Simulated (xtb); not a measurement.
# Run report: P₄, frequency calculation

System: P₄ (PPPP tetrahedron).
Method: GFN2-xTB, ALPB solvent water (xtb 6.7.1).

The geometry was optimised with GFN2-xTB/ALPB(water).

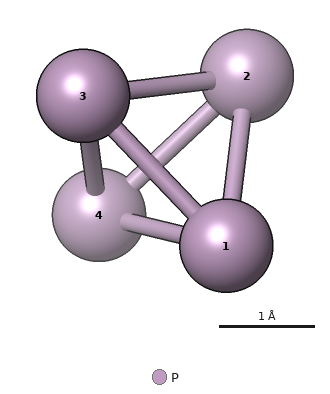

*The structure as given in the input (ball-and-stick view, seen at a tilt; atoms are numbered from 1 in the order of the input).*

### Input file (struc.tmol)
```
$coord
      2.337647907946      0.960755659021      0.028194713779  p
     -1.008622421758      0.170245426568      2.311437406597  p
      0.094731970627     -2.426332754975     -0.701371851155  p
     -1.423776354077      1.295312772125     -1.638241371961  p
$end
```

### File detailed.inp
```
$chrg 0
$spin 0
$end
```

Machine: 1 thread of Intel Xeon (Granite Rapids), 96 GiB of memory available, shared host.

Launch command:
```bash
xtb struc.tmol --alpb water reference --input detailed.inp --gfn 2 --wbo --dipole --hess > out.txt 2> xtb.err
```

### The program's output
```
* xtb version 6.7.1
   ID    Z sym.   atoms
    1   15 p      1-4

           -------------------------------------------------
          |                Calculation Setup                |
           -------------------------------------------------

          program call               : xtb struc.tmol --alpb water reference --input detailed.inp --gfn 2 --wbo --dipole --hess
          coordinate file            : struc.tmol
          omp threads                :                     1

           -------------------------------------------------
          |                 G F N 2 - x T B                 |
           -------------------------------------------------

      * Hamiltonian:
        H0-scaling (s, p, d)           1.850000    2.230000    2.230000
        zeta-weighting                 0.500000
      * Dispersion:
        s8                             2.700000
        a1                             0.520000
        a2                             5.000000
        s9                             5.000000
      * Repulsion:
        kExp                           1.500000    1.000000
        rExp                           1.000000
      * Coulomb:
        alpha                          2.000000
        third order                    shell-resolved
        anisotropic                    true
        a3                             3.000000
        a5                             4.000000
        cn-shift                       1.200000
        cn-exp                         4.000000
        max-rad                        5.000000

      * Solvation model:               ALPB
        Solvent                        water
        Parameter file                 internal GFN2-xTB/ALPB
        Dielectric constant                8.0200E+01
        Reference state                gsolv=reference [X=1]
        Free energy shift                  2.8945E-03 Eh       1.8164E+00 kcal/mol
        Temperature                        2.9815E+02 K
        Density                            1.0000E+00 kg/L
        Solvent mass                       1.8000E+01 g/mol
        Interaction kernel             P16
        Born radius scaling (c1)           1.4744E+00
        Born radii integrator          GBOBC
        Born offset                        0.0000E+00 a0       0.0000E+00 AA
        H-bond correction              true
        Ion screening                  false
        Surface tension                    1.0000E-05 Eh       1.5569E+01 dyn/cm
        Grid points                               230 per atom

          ...................................................
          :                      SETUP                      :
          :.................................................:
          :  # basis functions                  40          :
          :  # atomic orbitals                  36          :
          :  # shells                           12          :
          :  # electrons                        20          :
          :  max. iterations                   250          :
          :  Hamiltonian                  GFN2-xTB          :
          :  restarted?                      false          :
          :  GBSA solvation                   true          :
          :  PC potential                    false          :
          :  electronic temp.          300.0000000     K    :
          :  accuracy                    1.0000000          :
          :  -> integral cutoff          0.2500000E+02      :
          :  -> integral neglect         0.1000000E-07      :
          :  -> SCF convergence          0.1000000E-05 Eh   :
          :  -> wf. convergence          0.1000000E-03 e    :
          :  Broyden damping             0.4000000          :
          :  net charge                          0          :
          :  unpaired electrons                  0          :
          ...................................................

 iter      E             dE          RMSdq      gap      omega  full diag
   1    -10.1222903 -0.101223E+02  0.710E+00    3.25       0.0  T
   2    -10.1313641 -0.907382E-02  0.406E+00    3.47       1.0  T
   3    -10.1314271 -0.629920E-04  0.143E+00    3.49       1.0  T
   4    -10.1314371 -0.996248E-05  0.181E-01    3.52       1.0  T
   5    -10.1314052  0.319165E-04  0.287E-01    3.53       1.0  T
   6    -10.1314397 -0.345315E-04  0.741E-03    3.52       6.7  T
   7    -10.1314397 -0.226298E-07  0.160E-03    3.52      31.2  T
   8    -10.1314397 -0.114184E-08  0.116E-03    3.52      43.1  T
   9    -10.1314397  0.247693E-08  0.322E-04    3.52     155.4  T
  10    -10.1314397  0.726281E-10  0.491E-05    3.52    1017.6  T

   *** convergence criteria satisfied after 10 iterations ***

         #    Occupation            Energy/Eh            Energy/eV
      -------------------------------------------------------------
         1        2.0000           -0.7320369             -19.9197
       ...           ...                  ...                  ...
         4        2.0000           -0.6439093             -17.5217
         5        2.0000           -0.4522570             -12.3065
         6        2.0000           -0.4349154             -11.8347
         7        2.0000           -0.4349093             -11.8345
         8        2.0000           -0.4348993             -11.8342
         9        2.0000           -0.4103178             -11.1653
        10        2.0000           -0.4102932             -11.1646 (HOMO)
        11                         -0.2808502              -7.6423 (LUMO)
        12                         -0.2808385              -7.6420
        13                         -0.2808324              -7.6418
        14                         -0.1896531              -5.1607
        15                         -0.1896292              -5.1601
       ...                                ...                  ...
        36                          1.0718323              29.1660
      -------------------------------------------------------------
                  HL-Gap            0.1294430 Eh            3.5223 eV
             Fermi-level           -0.3455717 Eh           -9.4035 eV

 SCC (total)                   0 d,  0 h,  0 min,  0.004 sec
 SCC setup                      ...        0 min,  0.000 sec (  2.328%)
 Dispersion                     ...        0 min,  0.000 sec (  0.308%)
 classical contributions        ...        0 min,  0.000 sec (  0.079%)
 integral evaluation            ...        0 min,  0.001 sec ( 19.999%)
 iterations                     ...        0 min,  0.002 sec ( 45.817%)
 molecular gradient             ...        0 min,  0.001 sec ( 30.463%)
 printout                       ...        0 min,  0.000 sec (  0.879%)

         :::::::::::::::::::::::::::::::::::::::::::::::::::::
         ::                     SUMMARY                     ::
         :::::::::::::::::::::::::::::::::::::::::::::::::::::
         :: total energy             -10.092814764370 Eh    ::
         :: total w/o Gsasa/hb       -10.102410568978 Eh    ::
         :: gradient norm              0.000034573744 Eh/a0 ::
         :: HOMO-LUMO gap              3.522323235384 eV    ::
         ::.................................................::
         :: SCC energy               -10.131439577705 Eh    ::
         :: -> isotropic ES            0.001783824750 Eh    ::
         :: -> anisotropic ES          0.001804623201 Eh    ::
         :: -> anisotropic XC          0.001636330137 Eh    ::
         :: -> dispersion             -0.005698646052 Eh    ::
         :: -> Gsolv                   0.009595803366 Eh    ::
         ::    -> Gelec               -0.000000001241 Eh    ::
         ::    -> Gsasa                0.006701256182 Eh    ::
         ::    -> Ghb                 -0.000000000735 Eh    ::
         ::    -> Gshift               0.002894549160 Eh    ::
         :: repulsion energy           0.038624813335 Eh    ::
         :: add. restraining           0.000000000000 Eh    ::
         :: total charge              -0.000000000000 e     ::
         :::::::::::::::::::::::::::::::::::::::::::::::::::::

           -------------------------------------------------
          |                Numerical Hessian                |
           -------------------------------------------------
step length          :   0.00500
SCC accuracy         :   0.30000
Hessian scale factor :   1.00000
frozen atoms in %    :   0.00000    0
RMS gradient         :   0.00003
estimated CPU  time      0.00 min

writing file <hessian>.

 projected vibrational frequencies (cm⁻¹)
eigval :       -0.00    -0.00     0.00     0.00     0.00     0.00
eigval :      353.84   354.52   499.83   499.94   500.26   684.09
           -------------------------------------------------
          |                Property Printout                |
           -------------------------------------------------

    * Orbital Energies and Occupations

         #    Occupation            Energy/Eh            Energy/eV
      -------------------------------------------------------------
         1        2.0000           -0.7320371             -19.9197
         2        2.0000           -0.6439408             -17.5225
         3        2.0000           -0.6439225             -17.5220
         4        2.0000           -0.6439093             -17.5217
         5        2.0000           -0.4522569             -12.3065
         6        2.0000           -0.4349154             -11.8347
         7        2.0000           -0.4349093             -11.8345
         8        2.0000           -0.4348993             -11.8342
         9        2.0000           -0.4103178             -11.1653
        10        2.0000           -0.4102933             -11.1646 (HOMO)
        11                         -0.2808502              -7.6423 (LUMO)
        12                         -0.2808384              -7.6420
        13                         -0.2808323              -7.6418
        14                         -0.1896530              -5.1607
        15                         -0.1896292              -5.1601
        16                         -0.1896028              -5.1594
        17                         -0.0624487              -1.6993
        18                         -0.0624186              -1.6985
        19                         -0.0624139              -1.6984
        20                          0.0099718               0.2713
        21                          0.0099769               0.2715
       ...                                ...                  ...
        36                          1.0718324              29.1660
      -------------------------------------------------------------
                  HL-Gap            0.1294431 Eh            3.5223 eV
             Fermi-level           -0.3455717 Eh           -9.4035 eV

     #   Z          covCN         q      C6AA      α(0)
     1  15 p        2.933     0.000   160.278    22.746
     2  15 p        2.933    -0.000   160.286    22.747
     3  15 p        2.933     0.000   160.270    22.745
     4  15 p        2.933    -0.000   160.283    22.746

 Mol. C6AA /au·bohr⁶  :       2564.469620
 Mol. C8AA /au·bohr⁸  :     142070.936651
 Mol. α(0) /au        :         90.984247

Wiberg/Mayer (AO) data.
largest (>0.10) Wiberg bond orders for each atom

 ---------------------------------------------------------------------------
     #   Z sym  total        # sym  WBO       # sym  WBO       # sym  WBO
 ---------------------------------------------------------------------------
     1  15 p    3.403 --     2 p    1.134     3 p    1.134     4 p    1.134
     2  15 p    3.403 --     1 p    1.134     3 p    1.134     4 p    1.134
     3  15 p    3.403 --     4 p    1.134     1 p    1.134     2 p    1.134
     4  15 p    3.403 --     3 p    1.134     1 p    1.134     2 p    1.134
 ---------------------------------------------------------------------------

Topologies differ in total number of bonds
Writing topology from bond orders to xtbtopo.mol

molecular dipole:
                 x           y           z       tot (Debye)
 q only:        0.000      -0.001      -0.000
Molecule has the following symmetry elements: 4*(C3) 3*(C2) 3*(S4) 6*(sigma)
It seems to be the Td point group
   full:        0.000      -0.000      -0.000       0.001
molecular quadrupole (traceless):
                xx          xy          yy          xz          yz          zz
 q only:       -0.000       0.000       0.002       0.000       0.001      -0.001
  q+dip:       -0.000       0.000       0.001       0.000       0.001      -0.001
   full:       -0.000       0.000      -0.000       0.001       0.001       0.000

           -------------------------------------------------
          |               Frequency Printout                |
           -------------------------------------------------
 projected vibrational frequencies (cm⁻¹)
eigval :       -0.00    -0.00     0.00     0.00     0.00     0.00
eigval :      353.84   354.52   499.83   499.94   500.26   684.09
 reduced masses (amu)
   1: 30.97   2: 30.97   3: 30.97   4: 30.97   5: 30.97   6: 30.97   7: 30.97   8: 30.97
   9: 30.97  10: 30.97  11: 30.97  12: 30.97
 IR intensities (km·mol⁻¹)
   1:  0.00   2:  0.00   3:  0.00   4:  0.00   5:  0.00   6:  0.00   7:  0.00   8:  0.00
   9:132.02  10:132.06  11:131.93  12:  0.00
 Raman intensities (Ä⁴*amu⁻¹)
   1:  0.00   2:  0.00   3:  0.00   4:  0.00   5:  0.00   6:  0.00   7:  0.00   8:  0.00
   9:  0.00  10:  0.00  11:  0.00  12:  0.00
 output can be read by thermo (or use thermo option).
 writing <g98.out> molden fake output.
 recommended (thermochemical) frequency scaling factor: 1.0
           -------------------------------------------------
          |             Thermodynamic Functions             |
           -------------------------------------------------

td  symmetry found (for desy threshold:  0.10E+00) used in thermo

          ...................................................
          :                      SETUP                      :
          :.................................................:
          :  # frequencies                           6      :
          :  # imaginary freq.                       0      :
          :  linear?                             false      :
          :  only rotor calc.                    false      :
          :  symmetry                               td      :
          :  rotational number                      12      :
          :  scaling factor                  1.0000000      :
          :  rotor cutoff                   50.0000000 cm⁻¹ :
          :  imag. cutoff                  -20.0000000 cm⁻¹ :
          :.................................................:

    mode    ω/cm⁻¹     T·S(HO)/kcal·mol⁻¹    T·S(FR)/kcal·mol⁻¹   T·S(vib)
   ------------------------------------------------------------------------
   ------------------------------------------------------------------------

   temp. (K)  partition function   enthalpy   heat capacity  entropy
                                   cal/mol     cal/K/mol   cal/K/mol   J/K/mol
 298.15  VIB   2.05                  944.350      7.743      4.596
         ROT  0.114E+05              888.752      2.981     21.551
         INT  0.235E+05             1833.102     10.724     26.146
         TR   0.133E+28             1481.254      4.968     40.338
         TOT                        3314.3560    15.6920    66.4845   278.1712

       T/K    H(0)-H(T)+PV         H(T)/Eh          T*S/Eh         G(T)/Eh
   ------------------------------------------------------------------------
    298.15    0.528176E-02    0.118713E-01    0.315889E-01   -0.197176E-01
   ------------------------------------------------------------------------

         :::::::::::::::::::::::::::::::::::::::::::::::::::::
         ::                  THERMODYNAMIC                  ::
         :::::::::::::::::::::::::::::::::::::::::::::::::::::
         :: total free energy         -10.112532371993 Eh   ::
         ::.................................................::
         :: total energy              -10.092814764087 Eh   ::
         :: zero point energy           0.006589568226 Eh   ::
         :: G(RRHO) w/o ZPVE           -0.026307176132 Eh   ::
         :: G(RRHO) contrib.           -0.019717607906 Eh   ::
         :::::::::::::::::::::::::::::::::::::::::::::::::::::

           -------------------------------------------------
          | TOTAL ENERGY              -10.092814764087 Eh   |
          | TOTAL ENTHALPY            -10.080943433439 Eh   |
          | TOTAL FREE ENERGY         -10.112532371993 Eh   |
          | GRADIENT NORM               0.000034490016 Eh/α |
          | HOMO-LUMO GAP               3.522324877614 eV   |
           -------------------------------------------------

------------------------------------------------------------------------
------------------------------------------------------------------------
 total:
 *  cpu-time:     0 d,  0 h,  0 min,  0.099 sec
 * ratio c/w:     1.000 speedup
 SCF:
 *  cpu-time:     0 d,  0 h,  0 min,  0.004 sec
 * ratio c/w:     1.000 speedup
 analytical hessian:
 *  cpu-time:     0 d,  0 h,  0 min,  0.088 sec
 * ratio c/w:     1.000 speedup
```

### File vibspectrum
```
$vibrational spectrum
#  mode     symmetry     wave number   IR intensity    selection rules
#                         cm**(-1)      (km*mol⁻¹)        IR
     1                      -0.00         0.00000          -
     2                      -0.00         0.00000          -
     3                       0.00         0.00000          -
     4                       0.00         0.00000          -
     5                       0.00         0.00000          -
     6                       0.00         0.00000          -
     7        a            353.84         0.00003         NO
     8        a            354.52         0.00022         NO
     9        a            499.83       132.02346         YES
    10        a            499.94       132.05692         YES
    11        a            500.26       131.92751         YES
    12        a            684.09         0.00075         NO
$end
```

### Standard error
```
normal termination of xtb
```

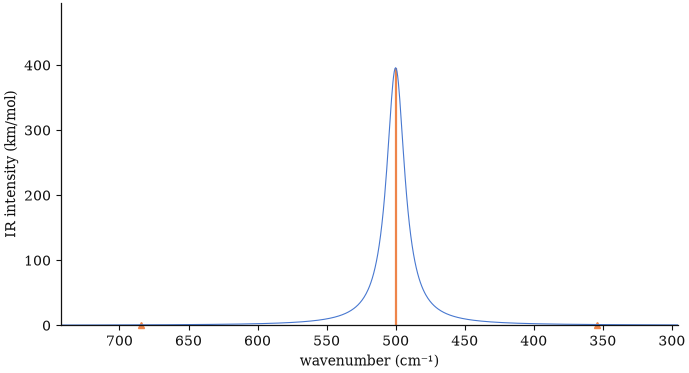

*Harmonic infrared spectrum, unscaled: sticks (degenerate modes added up, dark ones marked on the axis) with a Lorentzian envelope of 16 cm⁻¹ full width, scaled to the tallest stick.*

6 modes from 354 to 684 cm⁻¹, none imaginary. The strongest line is at 500 cm⁻¹ (396 km/mol). All modes, in cm⁻¹ (km/mol): 354 (0.0), 355 (0.0), 500 (132), 500 (132), 500 (132), 684 (0.0).

### Results in brief

- outcome: converged
- electrons treated: 20
- total energy: −10.092815 hartree
- dispersion energy: −0.005699 hartree
- solvation energy: 0.009596 hartree
- basis functions: 40
- HOMO: −11.16 eV
- LUMO: −7.64 eV
- zero-point energy: 0.006590 hartree
- dipole moment: 0.00 D
- wavenumbers, lowest and highest: 354 and 684 cm⁻¹
- peak memory: 0.068 GiB
